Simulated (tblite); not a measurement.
# Run report: C$_{6}$H$_{11}$NOSi, geometry relaxation (part 1 of 4)

C$_{6}$H$_{11}$NOSi, computed with GFN2-xTB geometry optimisation, gas phase (tblite 0.8.0).

It belongs to a series of runs on one base structure; here: O inserted into a C-C bond.

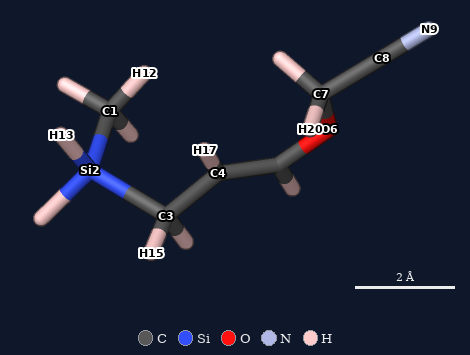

Figure 1. The starting structure (stick view, seen at a tilt; atoms are numbered from 1 in the order of the input).

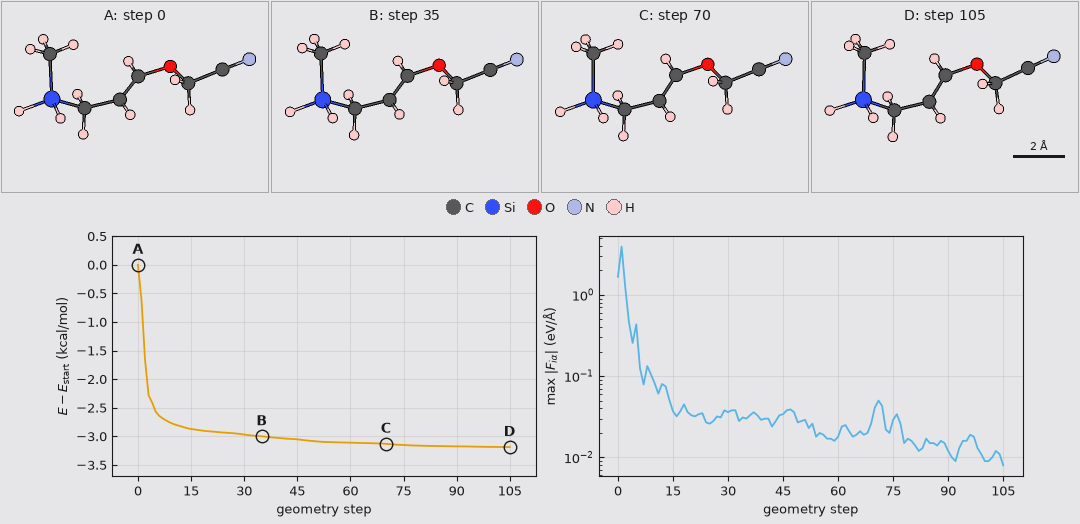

Figure 2. Frames of the relaxation (ball-and-stick view, seen at a tilt) above the curves, on which the letters mark them (steps are counted from 0).

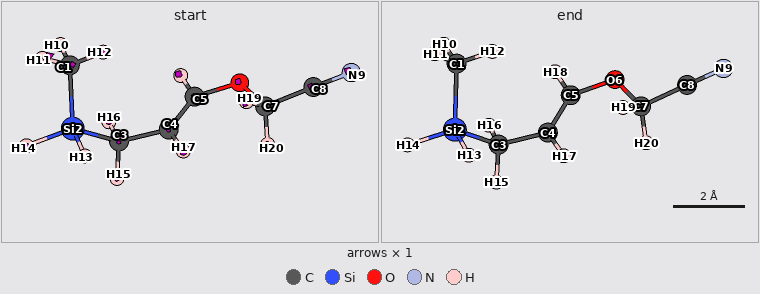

Figure 3. Before (left) and after (right) the relaxation, at one scale (ball-and-stick view, seen at a tilt). The pink arrows give the displacements, at true length. The atom that moves furthest after the best rigid fit is H11 (0.37 Å). Largest moves by element: H 0.37 Å, N 0.28 Å, O 0.21 Å, C 0.21 Å, Si 0.08 Å. Among the contacts that change: C1–Si2 1.841 → 1.896 Å, Si2–H13 1.506 → 1.470 Å, C7–C8 1.478 → 1.449 Å, Si2–C3 1.888 → 1.917 Å. Among the angles that change: Si2–C3–C4 115.1° → 111.2°, C1–Si2–C3 111.8° → 108.5°, Si2–C3–H16 106.9° → 109.7°. After 105 geometry steps the energy has fallen by 3.19 kcal/mol. The largest force component goes from 1.7 to 0.008 eV/Å. (Atoms are counted from 1 in the order of the input.)

These pictures come from the run below.

## The input
```
{"job": {"kind": "relax", "xc": "GFN2-xTB", "basis": "xTB"}, "charge": 0, "multiplicity": 1}
C     -2.797900     0.942500     0.071600
Si    -2.449200    -0.865100     0.109200
C     -0.884200    -1.296200    -0.854100
C      0.378600    -0.685800    -0.322600
C      1.110000     0.199900    -0.987800
O      2.273200     0.814400    -0.640200
C      2.842600     0.486100     0.631800
C      4.093400     1.242500     0.853000
N      5.077900     1.817700     1.045000
H     -2.949500     1.291900    -0.951300
H     -3.722000     1.175600     0.628300
H     -1.993200     1.520600     0.516000
H     -2.271000    -1.306800     1.538300
H     -3.590200    -1.621200    -0.449000
H     -0.780300    -2.374000    -0.866400
H     -1.051800    -0.986500    -1.887000
H      0.690300    -1.044900     0.668400
H      0.821300     0.551600    -1.980800
H      2.129600     0.737300     1.436700
H      3.067400    -0.588800     0.678500
```

The first line tells a small driver script what to run in tblite; the rest is the geometry in Å.

Command:
```bash
OMP_NUM_THREADS=1 python <driver script> task.json out
```

## Output
```
step      E/eV     max force
  0    -736.95978    1.956
  1    -736.98635    4.610
  2    -737.03166    1.450
  3    -737.05861    0.540
  4    -737.06412    0.307
  5    -737.07101    0.509
  6    -737.07427    0.155
  7    -737.07627    0.090
  8    -737.07785    0.158
  9    -737.07927    0.126
 10    -737.08045    0.085
 11    -737.08134    0.070
 12    -737.08212    0.099
 13    -737.08295    0.091
 14    -737.08372    0.061
 15    -737.08426    0.050
 16    -737.08464    0.038
 17    -737.08501    0.045
 18    -737.08542    0.052
 19    -737.08576    0.039
 20    -737.08600    0.036
 21    -737.08620    0.033
 22    -737.08644    0.034
 23    -737.08670    0.036
 24    -737.08693    0.037
 25    -737.08711    0.031
 26    -737.08728    0.035
 27    -737.08750    0.035
 28    -737.08777    0.037
 29    -737.08810    0.046
 30    -737.08846    0.043
 31    -737.08882    0.041
 32    -737.08915    0.042
 33    -737.08940    0.032
 34    -737.08960    0.035
 35    -737.08982    0.036
 36    -737.09009    0.038
 37    -737.09039    0.037
 38    -737.09066    0.042
 39    -737.09089    0.038
 40    -737.09113    0.035
 41    -737.09137    0.037
 42    -737.09158    0.027
 43    -737.09174    0.029
 44    -737.09189    0.033
 45    -737.09211    0.037
 46    -737.09240    0.043
 47    -737.09275    0.040
 48    -737.09306    0.038
 49    -737.09331    0.034
 50    -737.09354    0.038
 51    -737.09377    0.041
 52    -737.09397    0.028
 53    -737.09411    0.031
 54    -737.09420    0.022
 55    -737.09428    0.025
 56    -737.09437    0.023
 57    -737.09445    0.023
 58    -737.09451    0.017
 59    -737.09456    0.018
 60    -737.09462    0.022
 61    -737.09470    0.028
 62    -737.09478    0.028
 63    -737.09486    0.024
 64    -737.09492    0.021
 65    -737.09498    0.022
 66    -737.09505    0.025
 67    -737.09514    0.024
 68    -737.09523    0.024
 69    -737.09534    0.029
 70    -737.09550    0.043
 71    -737.09572    0.052
 72    -737.09597    0.045
 73    -737.09615    0.024
 74    -737.09627    0.023
 75    -737.09637    0.030
 76    -737.09651    0.037
 77    -737.09666    0.029
 78    -737.09677    0.020
 79    -737.09685    0.017
 80    -737.09692    0.020
 81    -737.09699    0.021
 82    -737.09705    0.017
 83    -737.09710    0.015
 84    -737.09715    0.019
 85    -737.09720    0.020
 86    -737.09725    0.019
 87    -737.09731    0.017
 88    -737.09735    0.016
 89    -737.09739    0.016
 90    -737.09743    0.014
 91    -737.09746    0.011
 92    -737.09748    0.011
 93    -737.09752    0.019
 94    -737.09757    0.022
 95    -737.09764    0.018
 96    -737.09769    0.020
 97    -737.09774    0.019
 98    -737.09778    0.014
 99    -737.09782    0.013
100    -737.09785    0.011
101    -737.09787    0.010
102    -737.09790    0.011
103    -737.09792    0.013
104    -737.09794    0.013
105    -737.09796    0.009
```

## Trajectory as extended XYZ (Å, eV, eV/Å), 41 of the 106 frames kept, from step=0 to step=105
```
20
Properties=species:S:1:pos:R:3:forces:R:3 step=0 energy=-736.95978
C    -2.7979    0.9425    0.0716   -0.6910   1.2080   0.0470
Si   -2.4492   -0.8651    0.1092   -0.2400  -1.3530   0.9980
C    -0.8842   -1.2962   -0.8541    0.3930   0.2690  -0.2670
C     0.3786   -0.6858   -0.3226    0.1180  -0.2060   0.3450
C     1.1100    0.1999   -0.9878   -0.3250  -0.0760  -0.2930
O     2.2732    0.8144   -0.6402    0.4710   0.0410   0.5640
C     2.8426    0.4861    0.6318    0.2410   0.5040  -0.2620
C     4.0934    1.2425    0.8530    0.7120   0.4330   0.0410
N     5.0779    1.8177    1.0450   -1.6710  -0.9660  -0.3150
H    -2.9495    1.2919   -0.9513    0.0650   0.0710   0.1520
H    -3.7220    1.1756    0.6283    0.4530  -0.0620  -0.2430
H    -1.9932    1.5206    0.5160   -0.0210   0.0790  -0.0530
H    -2.2710   -1.3068    1.5383   -0.0450   0.1360  -0.4800
H    -3.5902   -1.6212   -0.4490    0.1600   0.0610   0.0080
H    -0.7803   -2.3740   -0.8664    0.0960  -0.2620   0.0240
H    -1.0518   -0.9865   -1.8870    0.2160   0.0240  -0.0680
H     0.6903   -1.0449    0.6684   -0.2160   0.1810  -0.4810
H     0.8213    0.5516   -1.9808    0.0650  -0.0940   0.2950
H     2.1296    0.7373    1.4367    0.1380   0.0150  -0.0330
H     3.0674   -0.5888    0.6785    0.0810  -0.0040   0.0190
20
Properties=species:S:1:pos:R:3:forces:R:3 step=3 energy=-737.05861
C    -2.8085    0.9620    0.0724   -0.0150  -0.0900   0.0180
Si   -2.4560   -0.8923    0.1348   -0.0180  -0.0050   0.1180
C    -0.8749   -1.2932   -0.8584   -0.0120  -0.0120  -0.0330
C     0.3817   -0.6879   -0.3212   -0.0250  -0.1150   0.0560
C     1.1077    0.1976   -0.9875    0.1340   0.1280  -0.0790
O     2.2810    0.8155   -0.6298   -0.0080   0.0200   0.0290
C     2.8465    0.4945    0.6271   -0.0980  -0.0470  -0.0440
C     4.0824    1.2373    0.8468    0.0600   0.0730  -0.0700
N     5.0574    1.8060    1.0414   -0.4630  -0.2640  -0.0880
H    -2.9483    1.2966   -0.9500    0.0140   0.0990   0.0010
H    -3.7161    1.1779    0.6255    0.0010   0.1230   0.0020
H    -1.9938    1.5251    0.5145   -0.0170   0.1120  -0.0270
H    -2.2717   -1.3048    1.5288    0.0160  -0.0550   0.0730
H    -3.5866   -1.6213   -0.4495    0.0230  -0.0610  -0.0220
H    -0.7762   -2.3794   -0.8662    0.1110  -0.0390  -0.0130
H    -1.0436   -0.9846   -1.8906    0.1700   0.0340  -0.0260
H     0.6849   -1.0409    0.6585   -0.0730   0.0380  -0.0860
H     0.8227    0.5497   -1.9741    0.0420  -0.0330   0.1420
H     2.1357    0.7384    1.4356    0.0900   0.0360   0.0270
H     3.0706   -0.5854    0.6794    0.0670   0.0580   0.0230
20
Properties=species:S:1:pos:R:3:forces:R:3 step=5 energy=-737.07101
C    -2.8087    0.9586    0.0732   -0.0190   0.1290   0.0070
Si   -2.4575   -0.8947    0.1433    0.0510  -0.0230  -0.0770
C    -0.8747   -1.2947   -0.8599    0.0310   0.0130  -0.0030
C     0.3836   -0.6891   -0.3240   -0.0500  -0.0590   0.0290
C     1.1121    0.1989   -0.9856   -0.0070   0.0140  -0.0380
O     2.2813    0.8176   -0.6281   -0.0400   0.0130  -0.0190
C     2.8408    0.4920    0.6246   -0.0570  -0.0110  -0.0170
C     4.0712    1.2333    0.8391   -0.4340  -0.2320  -0.1290
N     5.0407    1.7967    1.0383    0.2940   0.1840   0.0470
H    -2.9474    1.3030   -0.9496    0.0180   0.0050   0.0720
H    -3.7165    1.1860    0.6258    0.0410   0.0700  -0.0260
H    -1.9955    1.5320    0.5124   -0.0560   0.0210  -0.0390
H    -2.2706   -1.3084    1.5332    0.0210  -0.0650   0.1190
H    -3.5847   -1.6253   -0.4508    0.0420  -0.0430   0.0080
H    -0.7690   -2.3817   -0.8672    0.0730   0.0080  -0.0220
H    -1.0322   -0.9821   -1.8930    0.0980   0.0070  -0.0030
H     0.6805   -1.0391    0.6546   -0.0200  -0.0060   0.0250
H     0.8248    0.5485   -1.9673    0.0110   0.0250  -0.0150
H     2.1417    0.7408    1.4374   -0.0230   0.0210   0.0730
H     3.0750   -0.5817    0.6809    0.0250  -0.0710   0.0070
20
Properties=species:S:1:pos:R:3:forces:R:3 step=8 energy=-737.07785
C    -2.8097    0.9634    0.0748    0.0190  -0.0140   0.0110
Si   -2.4541   -0.8959    0.1446    0.0280   0.0280   0.0360
C    -0.8716   -1.2956   -0.8617    0.0290  -0.0050  -0.0020
C     0.3837   -0.6911   -0.3242   -0.0100   0.0010   0.0420
C     1.1106    0.1979   -0.9862   -0.0430   0.0040  -0.0350
O     2.2765    0.8189   -0.6283   -0.0630  -0.0380   0.0260
C     2.8309    0.4874    0.6226   -0.0030  -0.0190   0.0370
C     4.0573    1.2286    0.8298    0.1330   0.0760   0.0380
N     5.0298    1.7921    1.0346   -0.0920  -0.0330  -0.0520
H    -2.9456    1.3080   -0.9455   -0.0040   0.0010  -0.0270
H    -3.7148    1.1979    0.6249   -0.0190   0.0380   0.0130
H    -1.9993    1.5398    0.5090    0.0310   0.0370   0.0170
H    -2.2682   -1.3157    1.5435    0.0070  -0.0040  -0.0560
H    -3.5792   -1.6318   -0.4508    0.0580  -0.0200   0.0210
H    -0.7581   -2.3821   -0.8702    0.0280   0.0040  -0.0240
H    -1.0164   -0.9801   -1.8951    0.0320  -0.0030  -0.0150
H     0.6764   -1.0390    0.6557    0.0080  -0.0070   0.0400
H     0.8264    0.5505   -1.9663   -0.0270   0.0130  -0.0590
H     2.1423    0.7431    1.4445   -0.0470  -0.0360   0.0020
H     3.0780   -0.5855    0.6820   -0.0650  -0.0250  -0.0150
20
Properties=species:S:1:pos:R:3:forces:R:3 step=10 energy=-737.08045
C    -2.8091    0.9667    0.0765    0.0250  -0.0200   0.0040
Si   -2.4493   -0.8940    0.1456   -0.0010   0.0190   0.0410
C    -0.8680   -1.2963   -0.8628   -0.0170  -0.0110   0.0060
C     0.3831   -0.6914   -0.3209   -0.0160  -0.0020   0.0080
C     1.1047    0.1966   -0.9892    0.0250   0.0360   0.0080
O     2.2693    0.8169   -0.6266    0.0010   0.0010   0.0390
C     2.8259    0.4840    0.6246    0.0080  -0.0020   0.0220
C     4.0541    1.2281    0.8274    0.0260   0.0040   0.0320
N     5.0260    1.7925    1.0301   -0.0550  -0.0100  -0.0480
H    -2.9450    1.3096   -0.9447   -0.0010  -0.0060  -0.0270
H    -3.7145    1.2062    0.6249   -0.0060   0.0060   0.0120
H    -1.9991    1.5457    0.5085    0.0320   0.0240   0.0180
H    -2.2663   -1.3198    1.5449    0.0130   0.0170  -0.0820
H    -3.5715   -1.6366   -0.4487    0.0580  -0.0030   0.0220
H    -0.7507   -2.3816   -0.8736    0.0040  -0.0230  -0.0130
H    -1.0066   -0.9796   -1.8968    0.0090   0.0010  -0.0060
H     0.6754   -1.0397    0.6602    0.0080   0.0240  -0.0090
H     0.8247    0.5528   -1.9715   -0.0300  -0.0350   0.0190
H     2.1377    0.7411    1.4487   -0.0060  -0.0560  -0.0390
H     3.0738   -0.5907    0.6812   -0.0760   0.0350  -0.0070
20
Properties=species:S:1:pos:R:3:forces:R:3 step=13 energy=-737.08295
C    -2.8060    0.9704    0.0784    0.0050   0.0390  -0.0050
Si   -2.4442   -0.8897    0.1481    0.0160   0.0140  -0.0610
C    -0.8664   -1.2983   -0.8634    0.0090  -0.0030  -0.0090
C     0.3814   -0.6907   -0.3183    0.0130   0.0080  -0.0210
C     1.1010    0.1979   -0.9889    0.0110  -0.0040   0.0450
O     2.2638    0.8173   -0.6218    0.0260   0.0630  -0.0270
C     2.8216    0.4811    0.6280   -0.0260   0.0070  -0.0230
C     4.0501    1.2254    0.8286   -0.0750  -0.0520   0.0020
N     5.0204    1.7947    1.0205    0.0340   0.0340  -0.0180
H    -2.9440    1.3095   -0.9456    0.0170  -0.0130   0.0230
H    -3.7132    1.2138    0.6257    0.0400  -0.0230  -0.0080
H    -1.9959    1.5533    0.5095   -0.0070  -0.0100  -0.0130
H    -2.2621   -1.3219    1.5385    0.0340   0.0000   0.0360
H    -3.5575   -1.6415   -0.4441   -0.0010  -0.0100  -0.0030
H    -0.7442   -2.3836   -0.8783   -0.0240  -0.0030   0.0070
H    -0.9973   -0.9794   -1.8983   -0.0220  -0.0040   0.0130
H     0.6755   -1.0370    0.6631   -0.0050   0.0240  -0.0160
H     0.8196    0.5501   -1.9732   -0.0030  -0.0310   0.0550
H     2.1315    0.7324    1.4493   -0.0260  -0.0110   0.0250
H     3.0607   -0.5932    0.6798   -0.0160  -0.0290   0.0010
20
Properties=species:S:1:pos:R:3:forces:R:3 step=16 energy=-737.08464
C    -2.8020    0.9749    0.0790    0.0160  -0.0220  -0.0090
Si   -2.4388   -0.8852    0.1454    0.0110  -0.0230   0.0120
C    -0.8637   -1.3000   -0.8649    0.0260   0.0130  -0.0060
C     0.3817   -0.6902   -0.3178    0.0260  -0.0090   0.0120
C     1.1011    0.2002   -0.9846    0.0000   0.0070  -0.0140
O     2.2619    0.8243   -0.6201   -0.0210   0.0060   0.0170
C     2.8153    0.4792    0.6289   -0.0150  -0.0110   0.0170
C     4.0439    1.2208    0.8308    0.0160   0.0140   0.0020
N     5.0136    1.7965    1.0098   -0.0320  -0.0170  -0.0120
H    -2.9413    1.3089   -0.9451    0.0130   0.0200  -0.0120
H    -3.7083    1.2167    0.6261    0.0090  -0.0170   0.0090
H    -1.9931    1.5586    0.5090    0.0160   0.0030  -0.0090
H    -2.2545   -1.3225    1.5362    0.0310   0.0200   0.0090
H    -3.5475   -1.6463   -0.4414   -0.0230   0.0000  -0.0160
H    -0.7426   -2.3855   -0.8806   -0.0220   0.0110   0.0150
H    -0.9934   -0.9796   -1.8987   -0.0230  -0.0040  -0.0150
H     0.6747   -1.0323    0.6638   -0.0090  -0.0120   0.0310
H     0.8153    0.5447   -1.9681    0.0020   0.0190  -0.0190
H     2.1241    0.7246    1.4517   -0.0210   0.0140   0.0100
H     3.0485   -0.5971    0.6782    0.0000  -0.0120  -0.0220
```

Timing: the GFN2-xTB geometry optimisation behind this (20 atoms in its input) took 0.79 s of wall time on one thread of Arm Neoverse V2, with a peak memory of 0.18 GiB. The host was shared, so the time is rough.
